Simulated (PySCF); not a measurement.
# C₂H₈OSi (SMILES CO[SiH2]C): what the fields show

```yaml
atoms:
  - { symbol: C, position_ang: [-2.0943, -0.4885, -0.0948] }
  - { symbol: O, position_ang: [-0.7751, -0.3695, -0.5396] }
  - { symbol: Si, position_ang: [0.3504, 0.6516, 0.1469] }
  - { symbol: C, position_ang: [1.9387, 0.4420, -0.8015] }
  - { symbol: H, position_ang: [-2.6083, -1.2493, -0.7027] }
  - { symbol: H, position_ang: [-2.6551, 0.4602, -0.1934] }
  - { symbol: H, position_ang: [-2.1513, -0.8067, 0.9637] }
  - { symbol: H, position_ang: [-0.1380, 2.0684, 0.0805] }
  - { symbol: H, position_ang: [0.5339, 0.3039, 1.5944] }
  - { symbol: H, position_ang: [1.7990, 0.7167, -1.8582] }
  - { symbol: H, position_ang: [2.7295, 1.0815, -0.3790] }
  - { symbol: H, position_ang: [2.2797, -0.6036, -0.7590] }
```

Geometry: PBE0-D3(BJ)/def2-SVP.

These are results of PySCF 2.14.0, PBE0/pcSseg-1, SCF density, gas phase, non-relativistic, not measurements.

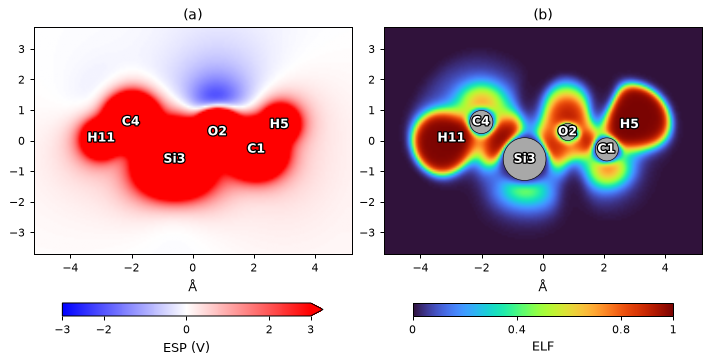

Figure 1. (a) molecular electrostatic potential; (b) electron localisation function on the plane of atoms O2, Si3 and C4. Grey discs cover the atomic cores in the ELF map.

What does the map show?

The plane passes through C, O, Si and H nuclei.
C–O (1.40 Å): the ELF peaks at about 0.90 between the atoms: a polar covalent bond.
Si–O (1.67 Å): the ELF peaks at about 0.85 between the atoms; a polar covalent bond.
C–Si (1.86 Å): the ELF peaks at about 0.95 between the atoms; localised, covalent bonding.
C–H (1.10 Å): the ELF climbs to about 1 towards the hydrogen, as it does in any bond to H: an ordinary covalent bond to hydrogen.
The ELF also peaks beside O2, away from the bonds: lone-pair regions.
In this plane, outside the dense part of the molecule, the potential is most negative (−2.0 V) near O2.

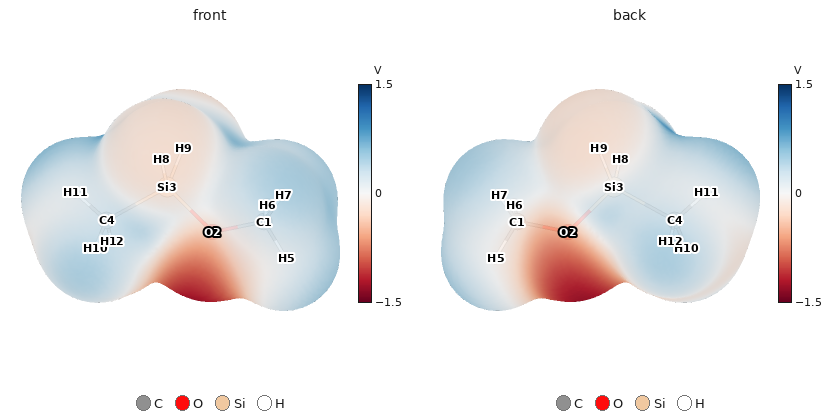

Figure 2. The molecular electrostatic potential painted on the density surface at 0.001 e/bohr³, seen from the front and from behind; the colour scale runs from red (negative) to blue (positive).

Which sites attract a positive test charge, and which a negative one?

A positive charge is drawn to the negative regions and a negative charge to the positive ones. The most negative region (about −1.3 V) lies over O2, the most positive (about +0.8 V) over Si3. O2 is a likely acceptor of a hydrogen bond.

How polar is the molecule by this calculation?

Its dipole moment is 0.44 D.

Time and hardware: the PBE0/pcSseg-1 NMR shielding run behind this (12 atoms in its input) took 11 s (wall time) on one thread of Arm Neoverse V1, with a peak memory of 0.56 GiB. The host was shared with other jobs, which can slow a run.
